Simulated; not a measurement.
# Density-of-states calculation, with input and output: LaSe

- system: LaSe (Fm-3m, 2 atoms in the cell)
- method: DFT PBE+U by linear response, scalar-relativistic, plane waves, PAW, no spin polarisation

It belongs to a series of runs on one base structure; here: U by linear-response. Figures and captions count atoms from 1; the log counts them from 0 in places.

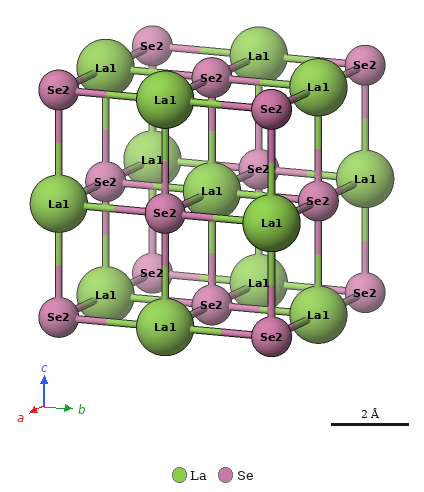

The structure (ball-and-stick view of the cell 4 times as large as that of the calculation, set on its symmetry axes, seen slightly off an axis; atoms are numbered from 1 in the order of the input). An atom can appear more than once, as a periodic image. Near neighbours in the periodic cell (some may lie outside the picture): La has 6 Se at 3.02 Å; Se has 6 La at 3.02 Å.

**Input**
```yaml
crystal:
  lattice:
    - [0.0, 3.0240000793, 3.0240000793]
    - [3.0240000793, 0.0, 3.0240000793]
    - [3.0240000793, 3.0240000793, 0.0]
  atoms:
    - { symbol: La, position: [0.5, 0.5, 0.5] }
    - { symbol: Se, position: [0.0, 0.0, 0.0] }
basis:
  ecutwfc: 420
  ecutrho_ratio: 4
kpoints:
  mp_grid: { grid: [9, 9, 9] }
hamiltonian:
  xc: pbe
  hubbard:
    sites: [{ species: La, l: f, u_eff: linear-response }]
    lr: { qmesh: [3, 3, 3] }
scf:
  occupations: { method: gaussian, width: 0.05 }
output:
  forces: true
  stress: true
  eigenvalues: true
  populations: true
  hubbard: { sites: [{ species: La, l: f }] }
  dos: { projected: true, de: 0.02 }
  write_density: true
  write_potential: true
  elf: true
  volumetric_format: npy
```

Command:
```bash
dft run input.yaml --threads 4 --pin off --max-ram 6144MiB --backend cpu --events-out ev --progress --plain --runs-dir out
```

**Log**
```
Warning: output.stress: scf.convergence.dr2_threshold = 1e-7 eV (the SCF's general default) is looser than the 2e-10 eV advised for a printed stress (1e-10 eV for each atom of the cell: 2). What an SCF threshold leaves in a stress goes as its square root, and in the free energy as the threshold itself, and one threshold admits the most on a small cell: of the crystals measured, under no hybrid functional and no lock of the moments, on runs that ended without the residual-converged pass, on stresses that held no estimate of that error, the worst erred by over 100 MPa in a component at 1e-7 eV an atom and by under 5 at 1e-10. Set scf.convergence.dr2_threshold to 2e-10 eV or tighter. The threshold is an SCF's pass mark: one that does not reach it within its budget of iterations ends unconverged, or closes short of it on a stop that the run arms, and scf.convergence.dr2_threshold's page says what that costs each kind of run
La: projections on atomic orbitals take those of the free atom [Kr 4d10] 4f0 5s2 5p6 5d1 6s2, of charge +0.00 (hamiltonian.pseudopotentials.projection_atoms); the dataset's partial waves leave at most 1.9e-5 of an orbital's norm unspanned inside its sphere
Se: projections on atomic orbitals take those of the free atom [Ar] 3d10 4s2 4p4, of charge +0.00 (hamiltonian.pseudopotentials.projection_atoms); the dataset's partial waves leave at most 2.3e-6 of an orbital's norm unspanned inside its sphere
Engine: dft, aarch64-unknown-linux-gnu
Pseudopotentials: kind: paw
Pseudopotential: La, paw, valence charge 11, recommended cutoff 420 eV (normal), La.paw
Pseudopotential: Se, paw, valence charge 16, recommended cutoff 420 eV (normal), Se.paw
Functional definition: PBE
  parameter kappa = 0.804
  parameter beta = 0.06672455060314922
  exchange = pbe_x(kappa = kappa, mu = beta*pi^2/3)
  correlation = pbe_c(beta = beta)
davidson cushion auto → on  (block headroom 4 < Hubbard manifold empty extent 7; pin scf.eigensolver.cushion to override)
LR-U cycle 1: input U_eff = [0.000] eV
Crystal: 2 atoms, lattice volume = 55.306 Å³
Basis set: ecut = 420 eV, 1067 PW (Γ), exchange–correlation on 60×60×60 points (8 copies of the dense FFT grid, shifted against one another)
Bands: 18, of which v1, the nominal top of the filled ones, is band 14 counted from 1 (13 counted from 0)
Symmetry: 48 space group operations
Space group: Fm-3m (ITA 225), of the structure as read, at distance tolerance 3.8e-5 Å
k-points: 35 of 729
Non-local potential: La, projectors of the file, l = 0: 3, l = 1: 2, l = 2: 2, l = 3: 3
Non-local potential: Se, projectors of the file, l = 0: 2, l = 1: 2, l = 2: 3, l = 3: 1
PAW form: soft (Blöchl's): semilocal exchange-correlation on the pseudo side does not see the compensation charge
PAW one-centre angular grid: La, 590 points (default); XC on 64 Gauss nodes
PAW one-centre angular grid: Se, 590 points (default); XC on 64 Gauss nodes
Initial density: superposition of atomic densities (chi_scale 0.1, normalization cell, long waves kept (reshape's long-wave potential 0.00 eV rms))
Initial wavefunctions: pseudopotential atomic-orbital guess
Functional: x = pbe(κ = 0.804, μ = 0.2195149727645171), c = pbe(β = 0.06672455060314922)
iter 1 solved again at ethr=1.61e-2 eV; its pass at ethr=1.00e-1 eV (dr2=4.34e0 eV) is discarded
SCF iter   1: F=—  HF=-11724.348294 eV  |F-HF|=—  |Δ(HF+E_count)|=         —  Δρ=6.14e-2  dr2=4.36e0  ethr=1.61e-2  ⟨swp⟩=2.7  Hψ=3168  notcnv=0
preconditioner: auto → Kerker (q_TF=auto, 2.421 Å⁻¹)  [metal: Δε(μ)=0.042 eV  Ē_g=10.336 eV  σ=0.050 eV  W_gap=0.45  n_scr=14 (ndim 8)  ℏωp=19.3 eV  f_vac=0.000  D(μ)=1.93/eV (n_scr^D=14)]
SCF iter   2: F=—  HF=-11723.364607 eV  |F-HF|=—  |Δ(HF+E_count)|=   9.84e-1  Δρ=2.73e-2  dr2=5.85e-1  ethr=1.61e-2  ⟨swp⟩=4.7  Hψ=1802  notcnv=0
preconditioner: auto → none  [insulator: Δε(μ)=0.067 eV  Ē_g=11.441 eV  σ=0.050 eV  W_gap=0.65  n_scr=14 (ndim 8)  ℏωp=19.3 eV  f_vac=0.000  D(μ)=1.34/eV (n_scr^D=14)  ε∞_Penn≈3.9]
iter 3 solved again at ethr=1.11e-4 eV; its pass at ethr=2.17e-3 eV (dr2=3.00e-2 eV) is discarded
SCF iter   3: F=—  HF=-11723.168987 eV  |F-HF|=—  |Δ(HF+E_count)|=   1.96e-1  Δρ=9.06e-3  dr2=2.78e-2  ethr=1.11e-4  ⟨swp⟩=4.3  Hψ=3589  notcnv=0
SCF iter   4: F=—  HF=-11723.157731 eV  |F-HF|=—  |Δ(HF+E_count)|=   1.13e-2  Δρ=3.29e-3  dr2=3.58e-3  ethr=1.03e-4  ⟨swp⟩=5.2  Hψ=2073  notcnv=0  defer=14
SCF iter   5: F=—  HF=-11723.156272 eV  |F-HF|=—  |Δ(HF+E_count)|=   1.46e-3  Δρ=5.64e-4  dr2=1.16e-4  ethr=1.33e-5  ⟨swp⟩=4.1  Hψ=1855  notcnv=0  defer=2
SCF iter   6: F=—  HF=-11723.156271 eV  |F-HF|=—  |Δ(HF+E_count)|=   1.19e-6  Δρ=1.01e-4  dr2=4.38e-6  ethr=4.28e-7  ⟨swp⟩=4.1  Hψ=1883  notcnv=0
SCF iter   7: F=—  HF=-11723.156272 eV  |F-HF|=—  |Δ(HF+E_count)|=   1.70e-6  Δρ=2.87e-5  dr2=5.53e-7  ethr=1.62e-8  ⟨swp⟩=4.8  Hψ=1698  notcnv=0
SCF iter   8: F=—  HF=-11723.156272 eV  |F-HF|=—  |Δ(HF+E_count)|=   1.39e-7  Δρ=1.18e-5  dr2=1.08e-7  ethr=2.05e-9  ⟨swp⟩=3.4  Hψ=1371  notcnv=0
SCF iter   9: F=—  HF=-11723.156272 eV  |F-HF|=—  |Δ(HF+E_count)|=   1.30e-8  Δρ=4.73e-6  dr2=1.18e-8  ethr=3.99e-10  ⟨swp⟩=4.4  Hψ=1676  notcnv=0
SCF iter  10: F=—  HF=-11723.156272 eV  |F-HF|=—  |Δ(HF+E_count)|=   2.41e-9  Δρ=1.45e-6  dr2=1.64e-9  ethr=4.36e-11  ⟨swp⟩=4.2  Hψ=1850  notcnv=0
SCF iter  11: F=—  HF=-11723.156272 eV  |F-HF|=—  |Δ(HF+E_count)|=   1.12e-9  Δρ=4.60e-7  dr2=2.10e-10  ethr=6.06e-12  ⟨swp⟩=3.3  Hψ=1580  notcnv=0
SCF iter  12: F=—  HF=-11723.156272 eV  |F-HF|=—  |Δ(HF+E_count)|=  8.19e-11  Δρ=6.12e-8  dr2=2.95e-12  ethr=1.00e-12  ⟨swp⟩=4.3  Hψ=1669  notcnv=0
SCF iter  13: F=-11723.156272 eV  HF=-11723.156272 eV  |F-HF|=5.46e-12  |Δ(HF+E_count)|=  3.64e-12  Δρ=3.55e-8  dr2=1.34e-12  ethr=1.00e-12  ⟨swp⟩=2.0  Hψ=1244  notcnv=0
SCF 1 converged in 13 iterations: F = -11723.156272 eV  dr2 = 1.34e-12
  greatest PAW one-centre occupation: 1.000 electrons in one spin orbital (limit 2), on the Se atom at site 1 (counted from 0), in its partial waves of l = 2
LR-U reference ψ shed before the perturbed-orbit SCFs — 0.01 GiB of wavefunction and exchange-operator storage released
NSCF: frozen V_eff on 35 k-points
NSCF: frozen V_eff on 450 k-points
DFPT response loops at q = (0, 0.3333333333333333, -0.33333333333333337) (fractional): preconditioner auto → Kerker (q_TF=auto, 2.421 Å⁻¹) (partly filled bands, converged f_vac=0.000); β = 1.00, the filter's whole step (`scf.mixing.beta` (0.50) is not read by the response loops under this deck's `scf.mixing.preconditioner`; to damp them name `kerker` or `kerker_dos`, under which they read `scf.mixing.beta`, and type it under 1.00, their step now; both keys bind the ground state too); Broyden in place of MSR1
NSCF: frozen V_eff on 330 k-points
DFPT response loops at q = (0, 0, 0.3333333333333333) (fractional): mixed as the last ones told, above
NSCF: frozen V_eff on 270 k-points
DFPT response loops at q = (0, 0.3333333333333333, 0.3333333333333333) (fractional): mixed as the last ones told, above
NSCF: frozen V_eff on 35 k-points
DFPT response loops at q = (0, 0, 0) (fractional): mixed as the last ones told, above
LR-U cycle 1: largest |computed − input| of the U and V asked for = 3.9915 eV
LR-U result after 1 cycle(s), on the 3×3×3 q mesh at shift [0, 0, 0]:
  orbit [0]: n₀ = 0.2395, χ₀ = -0.1614 eV⁻¹, χ = -0.0981 eV⁻¹, U = 3.991 eV (written back: yes)
  q = [0.0000, 0.0000, 0.0000], weight 0.0370: sites [0] shifted on 35 pairs of k-points with 26 bands, 6 passes, the loops' stops and last bands leave some 1.9e-5 eV⁻¹ in χ
  q = [0.0000, 0.0000, 0.3333], weight 0.2963: sites [0] shifted on 165 pairs of k-points with 26 bands, 6 passes, the loops' stops and last bands leave some 2.4e-5 eV⁻¹ in χ
  q = [0.0000, 0.3333, 0.3333], weight 0.2222: sites [0] shifted on 135 pairs of k-points with 26 bands, 6 passes, the loops' stops and last bands leave some 2.4e-5 eV⁻¹ in χ
  q = [0.0000, 0.3333, -0.3333], weight 0.4444: sites [0] shifted on 225 pairs of k-points with 26 bands, 4 passes, the loops' stops and last bands leave some 3.3e-5 eV⁻¹ in χ
SCF iter   1: F=—  HF=-11723.741214 eV  |F-HF|=—  |Δ(HF+E_count)|=         —  Δρ=5.06e-2  dr2=2.58e0  ethr=3.10e-3  ⟨swp⟩=4.1  Hψ=2505  notcnv=0
preconditioner: auto → Kerker (q_TF=auto, 2.421 Å⁻¹)  [metal: Δε(μ)=0.059 eV  Ē_g=11.968 eV  σ=0.050 eV  W_gap=0.46  n_scr=14 (ndim 8)  ℏωp=19.3 eV  f_vac=0.000  D(μ)=2.10/eV (n_scr^D=14)]
SCF iter   2: F=—  HF=-11723.079702 eV  |F-HF|=—  |Δ(HF+E_count)|=   6.62e-1  Δρ=2.55e-2  dr2=5.73e-1  ethr=3.10e-3  ⟨swp⟩=3.2  Hψ=1393  notcnv=0  defer=14
preconditioner: auto → none  [insulator: Δε(μ)=0.068 eV  Ē_g=12.315 eV  σ=0.050 eV  W_gap=0.57  n_scr=14 (ndim 8)  ℏωp=19.3 eV  f_vac=0.000  D(μ)=1.81/eV (n_scr^D=14)  ε∞_Penn≈3.5]
SCF iter   3: F=—  HF=-11722.830365 eV  |F-HF|=—  |Δ(HF+E_count)|=   2.49e-1  Δρ=6.07e-3  dr2=1.25e-2  ethr=2.12e-3  ⟨swp⟩=4.0  Hψ=1405  notcnv=0  defer=14
SCF iter   4: F=—  HF=-11722.820039 eV  |F-HF|=—  |Δ(HF+E_count)|=   1.03e-2  Δρ=1.62e-3  dr2=1.06e-3  ethr=4.65e-5  ⟨swp⟩=2.5  Hψ=1450  notcnv=0  defer=14
SCF iter   5: F=—  HF=-11722.819552 eV  |F-HF|=—  |Δ(HF+E_count)|=   4.87e-4  Δρ=2.79e-4  dr2=5.17e-5  ethr=3.94e-6  ⟨swp⟩=2.6  Hψ=1157  notcnv=0  defer=14
SCF iter   6: F=—  HF=-11722.819539 eV  |F-HF|=—  |Δ(HF+E_count)|=   1.32e-5  Δρ=4.16e-5  dr2=8.73e-7  ethr=1.91e-7  ⟨swp⟩=2.0  Hψ=936  notcnv=0  defer=14
SCF iter   7: F=-11722.819539 eV  HF=-11722.819539 eV  |F-HF|=1.64e-8  |Δ(HF+E_count)|=   1.87e-7  Δρ=5.62e-6  dr2=1.15e-8  ethr=3.70e-10  ⟨swp⟩=12.9  Hψ=5964  notcnv=0
SCF 2 converged in 7 iterations: F = -11722.819539 eV  dr2 = 1.15e-8
  Residual-converged pass: ⟨swp⟩=1.0  Hψ=772  notcnv=0  max |occ|·‖R‖ = 7.0e-9 eV (tolerance 1.0e-8 eV)  dr2=1.15e-8  dr2_onsite=3.38e-8  max |Δocc| = 3.2e-13
SCF converged after 7 iterations
Free energy (F): -11722.819539 eV
Harris-Foulkes:  -11722.819539 eV  (|F-HF|=1.64e-8)
Internal energy: -11722.817255 eV  (E = F + TS)
E sigma→0 (E₀):  -11722.818397 eV
Entropy (-TS):   -0.002284 eV (-1.142 meV/atom)
Fermi energy:    12.424026 eV
--- Per-component energies (eV) ---
  E_band       = -375.200960
  E_kinetic    = 313.990285
  E_local      = -2800.659315  (includes V_loc(G=0)·N_el)
  E_nonlocal   = -502.601734
  E_hartree    = 1352.751693
  E_xc         = -245.841078
  E_vxc        = -248.827324  (∫ρ·V_xc dr)
  E_hubbard    = 0.233377  (on-site DFT+U / exact-exchange correction)
  E_vhub       = 0.231006  (the Hubbard potential's part of the band-sum identity)
  E_paw        = -7326.372096  (= ΣΔE_a)
  E_vpaw       = 157.159446  (= ΣTr[D̂ρ^β])
  E_aug_tail   = -0.000620  (compensation charges beyond the density's cutoff)
  E_ewald      = -2514.317766
  E_smearing   = -0.002284  (= −TS)
  E_closure    = 0.000000  (closes the sum)
  Σ components = -11722.819539   (vs F -11722.819539, Δ=0.00e0)
--- Forces (eV/Å), atoms counted from 1 ---
  atom   1  La     0.00000000    -0.00000000    -0.00000000
  atom   2  Se    -0.00000000     0.00000000     0.00000000
  max |Σ_I F_I| component: 1.91e-29 eV/Å
--- Stress (GPa, compression-positive) ---
        2.965447       0.000000      -0.000000
        0.000000       2.965447      -0.000000
        0.000000       0.000000       2.965447
  P = ⅓ Tr σ = 2.9654 GPa (29.654 kbar)
--- Band table (eV; the first three rows and the last of 35) ---
  k-point 0: bands = ["-36.1143", "-36.1143", "-36.1049", "-36.1049", "-36.1049", "-21.2511", "-4.7732", "-4.7732", "-4.7732", "-1.8328", "9.5179", "9.5179", "9.5179", "12.3454", "12.3454", "12.3454", "13.2297", "13.2297"]
  k-point 1: bands = ["-36.1143", "-36.1143", "-36.1049", "-36.1049", "-36.1049", "-21.2453", "-4.9158", "-4.7774", "-4.7774", "-1.6512", "8.9866", "9.2025", "9.2025", "12.4266", "12.5491", "12.5491", "13.7086", "13.7086"]
  k-point 2: bands = ["-36.1143", "-36.1143", "-36.1049", "-36.1048", "-36.1048", "-21.2305", "-5.2236", "-4.7879", "-4.7879", "-1.2389", "8.0189", "8.6117", "8.6117", "12.6525", "13.0919", "13.0919", "14.6707", "14.6707"]
  k-point 34: bands = ["-36.1144", "-36.1143", "-36.1048", "-36.1048", "-36.1047", "-21.1855", "-5.2559", "-5.0944", "-5.0323", "-1.1968", "7.7891", "8.4603", "8.6181", "12.6968", "13.5306", "15.0271", "15.2304", "15.2338"]
Occupation matrices written to [file]
--- Löwdin populations: 2 sites ---
  site symbol       q [e]
     0     La     10.7888
     1     Se     16.1620
  spilling = 0.001823 (of n_electrons = 27.000000)
--- Occupation matrices: 1 shell (run DFT+U table (all-electron-ortho-atomic); ε = 1.96e-4) ---
  La0 f_4F: site group Oh (m-3m)
  La0 f_4F -      Tr n = 0.0591  λ = 0.004 0.006 0.006 0.006 0.013 0.013 0.013  [xyz 1.00 (A2u 1.00) A2u(1.00) | 3× z(x2-y2) 0.33 (T2u 1.00) T2u(1.00) | 3× z3 0.33 (T1u 1.00) T1u(1.00)]
  Tr n, λ and their labels are of the run-group-symmetrised matrices; stabiliser: 96 of 96 elements of G0×{1,Θ} (closed), max defect 5.9e-17 at τ = 4.1e-5
```

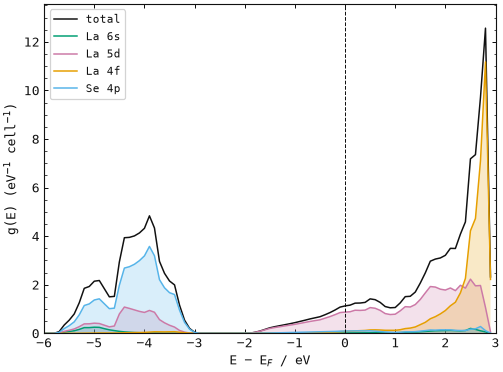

Density of states (projected on Löwdin-orthogonalised atomic shells), with energies from the Fermi level. There are states at the Fermi level: a metal at this level of theory.

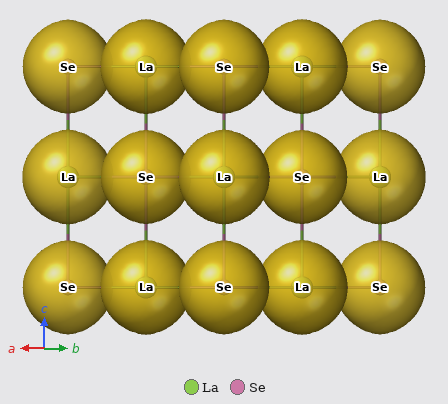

Isosurface of the valence pseudo-density at 0.3 e/Å³ (yellow), seen along [110]. Sticks mark near contacts. The outline is the cell set on symmetry axes. At this value the density breaks into separate islands; it holds about 80 % of the electrons treated as valence (semicore included). It is pinched off along the La–Se (3.02 Å) contacts. On the grid the lowest density along these lines, outside the cores, is 0.22 e/Å³ (La–Se, 3.02 Å). The fields are those of the smooth PAW valence density.

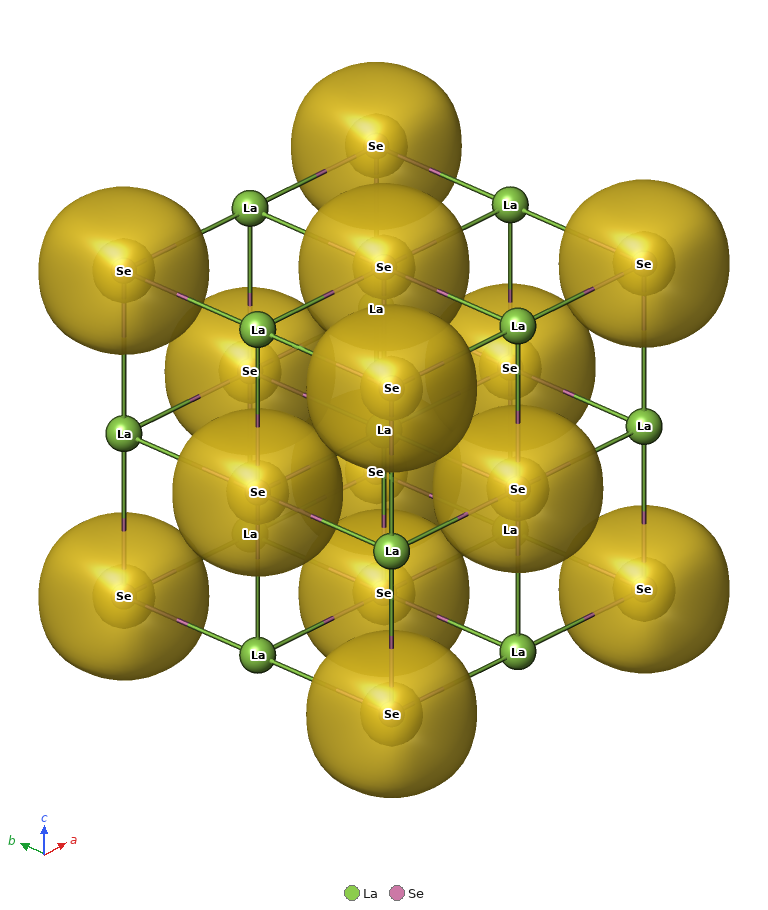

Isosurface of the ELF at 0.6 (yellow), seen at an oblique angle. Core shells and regions of very low density are left out. Sticks mark near contacts. The outline is the cell set on symmetry axes. Values along the shortest contacts: La–Se (3.02 Å): the ELF peaks at about 0.80 in the valence shell of Se, 0.9 Å from its nucleus, and drops to about 0.15 between the two atoms; a polar contact without a shared pair, in a metal.

**Summary**

| quantity | value |
| --- | --- |
| outcome | converged |
| space group (tolerance 0.01 Å) | Fm-3m (225) |
| electrons treated | 27 |
| free energy | −11722.8195 eV |
| Fermi energy | 12.424 eV |
| gap on the k-point mesh | none (metallic) |
| pressure | 2.97 GPa |
| largest force (length of the vector) | under 0.001 eV/Å |
| hardware | 4 threads of Arm Neoverse N1, 24 GiB of memory available, shared host |
| wall time | 48 s (CPU time 3.1 min) |
| peak memory | 0.93 GiB |

Warnings of the run: the SCF threshold is looser than advised for the printed stress.
